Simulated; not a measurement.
Run report: ZnCd$_{5}$S$_{6}$, single-point calculation

System: ZnCd$_{5}$S$_{6}$ (P3m1, 12 atoms in the cell).
Method: DFT PBE, scalar-relativistic, plane waves, PAW, no spin polarisation.

The structure was made by a generator, so it may or may not be a known phase.

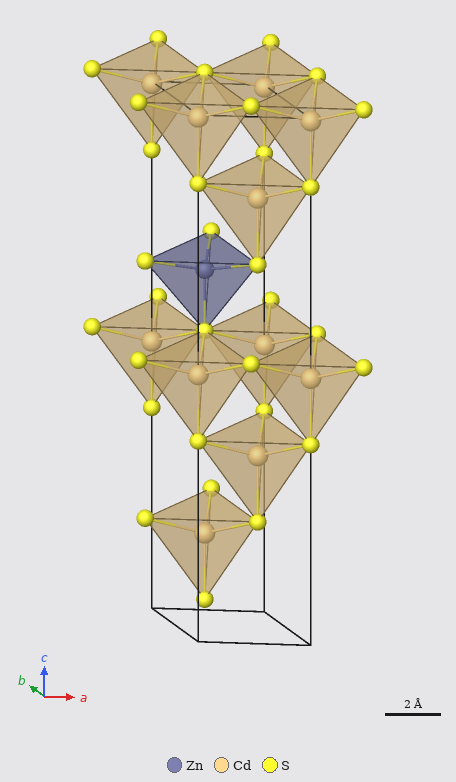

*The input geometry (polyhedral view of the cell of the calculation, seen slightly off an axis; polyhedra are completed across the faces of the cell). An atom can appear more than once, as a periodic image.*

### Results in brief

| quantity | value |
| --- | --- |
| outcome | converged |
| space group (tolerance 0.01 Å) | P3m1 (156) |
| electrons treated | 148 |
| free energy | −50011.6741 eV |
| Fermi energy | 6.746 eV |
| gap on the k-point mesh | 1.09 eV |
| gap on the band path | 1.09 eV |
| hardware | 1 thread of Arm Neoverse V2, 256 GiB of memory available, shared host |
| wall time | 4.8 min |
| peak memory | 0.91 GiB |

### The input
```yaml
crystal:
  lattice:
    - [4.1291501023, 0.0, 0.0]
    - [-2.0645750512, 3.5759488846, 0.0]
    - [0.0, 0.0, 20.3361999129]
  atoms:
    - { symbol: Zn, position: [0.3333333333, 0.6666666667, 0.6665373325] }
    - { symbol: Cd, position: [0.0, 0.0, 0.9958384317] }
    - { symbol: Cd, position: [0.6666666667, 0.3333333333, 0.8253408394] }
    - { symbol: Cd, position: [0.0, 0.0, 0.5068730976] }
    - { symbol: Cd, position: [0.6666666667, 0.3333333333, 0.3365018645] }
    - { symbol: Cd, position: [0.3333333333, 0.6666666667, 0.1661677923] }
    - { symbol: S, position: [0.0, 0.0, 0.8701595913] }
    - { symbol: S, position: [0.6666666667, 0.3333333333, 0.6991722128] }
    - { symbol: S, position: [0.3333333333, 0.6666666667, 0.5509403629] }
    - { symbol: S, position: [0.0, 0.0, 0.3811641865] }
    - { symbol: S, position: [0.6666666667, 0.3333333333, 0.210822892] }
    - { symbol: S, position: [0.3333333333, 0.6666666667, 0.0404813965] }
basis:
  ecutwfc: 420
kpoints:
  mp_grid: { grid: [12, 12, 2] }
  band_path: { path: [VBM, CBM], npoints: 2 }
hamiltonian:
  xc: pbe
scf:
  occupations: { method: gaussian, width: 0.02 }
output:
  forces: false
  stress: false
  eigenvalues: true
checkpoint:
  read: start.run
  write: ck
  compress: false
  write_wavefunctions: false
  write_every: 100000
```

Launched with:
```bash
dft run input.yaml --threads 1 --pin off --max-ram 2560MiB --backend cpu --events-out ev --progress --plain --runs-dir out
```

### The program's output
```
Warning: checkpoint.read: basis.xc_grid differs: saved 2, current 1 (points along each axis for each point of the dense box; where the key is left out runs that use forces, runs that use the stress, dielectric runs by a finite field, finite-displacement phonons, runs of phonons.displacement_patterns under a GGA or a meta-GGA, phonons by method: dfpt, dielectric runs by the response, runs on support functions, runs on PAW files under a meta-GGA or a hybrid on one, runs at kind: all_electron or under a hybrid on a GGA, runs under a text's formulas of a gradient, and runs on PAW files that evaluate rPW86 or Becke's exchange or LYP's correlation can take a finer level, which can go by the root key accuracy; a number is taken as typed: the saved number, typed, holds this deck to the state's level, where the deck is accepted there); the SCF iterates at this deck's level from the saved density; a trajectory continued from that state goes on on another energy surface; basis.xc_grid: 2, typed and accepted, keeps it on the saved one
Engine: dft, aarch64-unknown-linux-gnu
Pseudopotentials: kind: paw
Pseudopotential: Zn, paw, valence charge 12, recommended cutoff 420 eV (normal), Zn.paw
Pseudopotential: Cd, paw, valence charge 20, recommended cutoff 420 eV (normal), Cd.paw
Pseudopotential: S, paw, valence charge 6, recommended cutoff 420 eV (normal), S.paw
Functional definition: PBE
  parameter kappa = 0.804
  parameter beta = 0.06672455060314922
  exchange = pbe_x(kappa = kappa, mu = beta*pi^2/3)
  correlation = pbe_c(beta = beta)
Crystal: 12 atoms, lattice volume = 300.277 Å³
Basis set: ecut = 420 eV, 5803 PW (Γ)
Bands: 89, of which v1, the nominal top of the filled ones, is band 74 counted from 1 (73 counted from 0)
Symmetry: 6 space group operations
Space group: P3m1 (ITA 156), of the structure as read, at distance tolerance 6.7e-5 Å
k-points: 38 of 288 (time reversal used)
Non-local potential: Zn, projectors of the file, l = 0: 2, l = 1: 2, l = 2: 3, l = 3: 1
Non-local potential: Cd, projectors of the file, l = 0: 3, l = 1: 2, l = 2: 2, l = 3: 1
Non-local potential: S, projectors of the file, l = 0: 2, l = 1: 2, l = 2: 2
PAW form: soft (Blöchl's): semilocal exchange-correlation on the pseudo side does not see the compensation charge
PAW one-centre angular grid: Zn, 590 points (default); XC on 64 Gauss nodes
PAW one-centre angular grid: Cd, 590 points (default); XC on 64 Gauss nodes
PAW one-centre angular grid: S, 110 points (default); XC on 64 Gauss nodes
Initial density: read from a saved state, or passed on in memory by an earlier SCF of this step, an earlier step, the calling program or the single point that the run made first
Initial wavefunctions: pseudopotential atomic-orbital guess
Functional: x = pbe(κ = 0.804, μ = 0.2195149727645171), c = pbe(β = 0.06672455060314922)
iter 1 solved again at ethr=9.40e-8 eV; its pass at ethr=3.10e-3 eV (dr2=1.39e-4 eV) is discarded
SCF iter   1: F=—  HF=-50011.673860 eV  |F-HF|=—  |Δ(HF+E_count)|=         —  Δρ=4.64e-6  dr2=7.91e-8  ethr=9.40e-8  ⟨swp⟩=3.8  Hψ=22460  notcnv=0  defer=2
preconditioner: auto → Resta (q_TF=auto, 2.425 Å⁻¹)  ε∞=5.0  [insulator: Δε(μ)=1.090 eV  Ē_g=11.069 eV  σ=0.020 eV  W_gap=1.00  n_scr=80 (ndim 8)  ℏωp=22.3 eV  f_vac=0.126  D(μ)=0.00/eV (n_scr^D=0)  ε∞_Penn≈5.0]
SCF iter   2: F=—  HF=-50011.674080 eV  |F-HF|=—  |Δ(HF+E_count)|=   2.20e-4  Δρ=2.44e-6  dr2=2.37e-8  ethr=5.34e-11  ⟨swp⟩=6.5  Hψ=11264  notcnv=0
SCF iter   3: F=-50011.674080 eV  HF=-50011.674080 eV  |F-HF|=2.84e-9  |Δ(HF+E_count)|=   3.74e-8  Δρ=1.75e-6  dr2=8.19e-9  ethr=1.60e-11  ⟨swp⟩=1.0  Hψ=8889  notcnv=0
SCF 1 converged in 3 iterations: F = -50011.674080 eV  dr2 = 8.19e-9
  greatest PAW one-centre occupation: 1.000 electrons in one spin orbital (limit 2), on the Cd atom at site 3 (counted from 0), in its partial waves of l = 0
NSCF: frozen V_eff on 34 k-points
NSCF: frozen V_eff on 34 k-points
NSCF: frozen V_eff on 34 k-points
NSCF: frozen V_eff on 9 k-points
NSCF: frozen V_eff on 4 k-points
NSCF: frozen V_eff on 4 k-points
NSCF: frozen V_eff on 4 k-points
NSCF: frozen V_eff on 4 k-points
NSCF: frozen V_eff on 4 k-points
NSCF: frozen V_eff on 3 k-points
SCF converged after 3 iterations
Free energy (F): -50011.674080 eV
Harris-Foulkes:  -50011.674080 eV  (|F-HF|=2.84e-9)
Internal energy: -50011.674080 eV  (E = F + TS)
E sigma→0 (E₀):  -50011.674080 eV
Fermi energy:    6.745719 eV
--- Per-component energies (eV) ---
  E_band       = -2601.025937
  E_kinetic    = 3291.604004
  E_local      = -22840.468980  (includes V_loc(G=0)·N_el)
  E_nonlocal   = 954.753712
  E_hartree    = 10402.986328
  E_xc         = -1600.688377
  E_vxc        = -1680.797602  (∫ρ·V_xc dr)
  E_paw        = -25849.179166  (= ΣΔE_a)
  E_vpaw       = -3132.090333  (= ΣTr[D̂ρ^β])
  E_aug_tail   = -0.000266  (compensation charges beyond the density's cutoff)
  E_ewald      = -14370.681335
  E_smearing   = -0.000000  (= −TS)
  E_closure    = 0.000000  (closes the sum)
  Σ components = -50011.674080   (vs F -50011.674080, Δ=0.00e0)
--- Band table (eV; the first three rows and the last of 38) ---
  k-point 0: bands = ["-95.0844", "-95.0638", "-95.0525", "-95.0409", "-95.0336", "-56.1568", "-56.1568", "-56.1550", "-56.1366", "-56.1366", "-56.1341", "-56.1254", "-56.1254", "-56.1228", "-56.1138", "-56.1138", "-56.1113", "-56.1072", "-56.1072", "-56.1018", "-6.1135", "-5.9362", "-5.8839", "-5.7147", "-5.6749", "-5.5713", "-1.4190", "-1.4190", "-1.4110", "-1.3893", "-1.3893", "-1.3608", "-1.3608", "-1.3467", "-1.3331", "-1.3331", "-1.3084", "-1.3084", "-1.1719", "-1.0133", "-1.0101", "-1.0101", "-0.9892", "-0.9892", "-0.9765", "-0.9765", "-0.9720", "-0.9720", "-0.9556", "-0.9556", "-0.7656", "0.1628", "0.1628", "0.2847", "0.4282", "0.4282", "1.8630", "2.7752", "2.8473", "4.5948", "4.6883", "5.3121", "5.3121", "5.6148", "5.6148", "5.6941", "5.6941", "5.9618", "5.9618", "6.0314", "6.0314", "6.1275", "6.2004", "6.2004", "7.2908", "8.3624", "8.5105", "8.9664", "9.2735", "9.2926", "12.1251", "12.3677", "12.4512", "12.4512", "12.5914", "12.6760", "12.9175", "12.9175", "13.1332"]
  k-point 1: bands = ["-95.0844", "-95.0638", "-95.0525", "-95.0409", "-95.0336", "-56.1568", "-56.1568", "-56.1550", "-56.1366", "-56.1366", "-56.1341", "-56.1254", "-56.1254", "-56.1228", "-56.1138", "-56.1138", "-56.1113", "-56.1072", "-56.1072", "-56.1018", "-6.1117", "-5.9595", "-5.8277", "-5.7809", "-5.6313", "-5.5833", "-1.4188", "-1.4188", "-1.4176", "-1.3897", "-1.3897", "-1.3603", "-1.3603", "-1.3333", "-1.3333", "-1.3222", "-1.3083", "-1.3083", "-1.2150", "-1.0101", "-1.0101", "-0.9892", "-0.9892", "-0.9763", "-0.9763", "-0.9723", "-0.9723", "-0.9703", "-0.9555", "-0.9555", "-0.7835", "0.1628", "0.1628", "0.2788", "0.4282", "0.4282", "2.0951", "2.1801", "3.6481", "3.7240", "5.3139", "5.3139", "5.5196", "5.5819", "5.5819", "5.6207", "5.7786", "5.7786", "5.8557", "5.8557", "6.1120", "6.1120", "6.1725", "6.1725", "7.7419", "7.7997", "8.7382", "9.0405", "9.1716", "9.3216", "12.1675", "12.3990", "12.4103", "12.4564", "12.4564", "12.7348", "12.9236", "12.9236", "13.0496"]
  k-point 2: bands = ["-95.0844", "-95.0638", "-95.0525", "-95.0409", "-95.0336", "-56.1568", "-56.1568", "-56.1550", "-56.1367", "-56.1366", "-56.1341", "-56.1254", "-56.1254", "-56.1228", "-56.1138", "-56.1138", "-56.1113", "-56.1073", "-56.1072", "-56.1018", "-6.0861", "-5.9135", "-5.8624", "-5.6993", "-5.6598", "-5.5590", "-1.4089", "-1.4053", "-1.4009", "-1.3788", "-1.3729", "-1.3513", "-1.3492", "-1.3328", "-1.3231", "-1.3204", "-1.3005", "-1.2949", "-1.1624", "-1.0386", "-1.0114", "-1.0054", "-0.9899", "-0.9855", "-0.9790", "-0.9773", "-0.9734", "-0.9693", "-0.9525", "-0.9413", "-0.7426", "0.1644", "0.1714", "0.2924", "0.4261", "0.4283", "1.9096", "2.7889", "2.8652", "4.4805", "4.6089", "5.0687", "5.2320", "5.3189", "5.4975", "5.5074", "5.6661", "5.6844", "5.7378", "5.8217", "5.8920", "6.0434", "6.0935", "6.1347", "7.7409", "8.6259", "8.7325", "9.2296", "9.5359", "9.5714", "11.9140", "12.2183", "12.4041", "12.5173", "12.5761", "12.6393", "12.7499", "12.8466", "13.0120"]
  k-point 37: bands = ["-95.0843", "-95.0638", "-95.0525", "-95.0409", "-95.0336", "-56.1572", "-56.1571", "-56.1549", "-56.1370", "-56.1369", "-56.1340", "-56.1257", "-56.1257", "-56.1227", "-56.1141", "-56.1141", "-56.1112", "-56.1076", "-56.1075", "-56.1018", "-5.5826", "-5.5076", "-5.4967", "-5.4851", "-5.4723", "-5.3966", "-1.2711", "-1.2687", "-1.2577", "-1.2436", "-1.2372", "-1.2257", "-1.2035", "-1.1937", "-1.1858", "-1.0691", "-1.0460", "-1.0290", "-1.0265", "-1.0133", "-1.0086", "-0.9999", "-0.9985", "-0.9744", "-0.9625", "-0.9541", "-0.6989", "-0.4770", "-0.4627", "-0.4530", "-0.4512", "0.2759", "0.3545", "0.3698", "0.4207", "0.6162", "1.9948", "2.3340", "2.4131", "2.4275", "2.4378", "2.4455", "3.6412", "3.8082", "3.8758", "3.8956", "3.8995", "3.9179", "4.7919", "4.7995", "4.8083", "4.8093", "4.8244", "4.9227", "10.6603", "10.6640", "10.6693", "10.6921", "10.7138", "10.9274", "11.5302", "11.8791", "11.8937", "11.9034", "11.9081", "12.2139", "13.3817", "13.4507", "13.5370"]
```

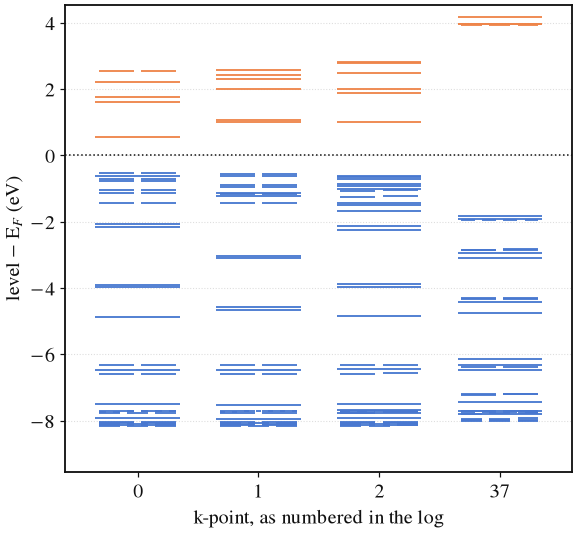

*Kohn–Sham levels near the Fermi level (dotted) at the few k-points that the log prints; levels within 0.02 eV of each other stand side by side.*

Among these points the highest filled and lowest empty levels are 1.09 eV apart, which is the gap on the mesh.
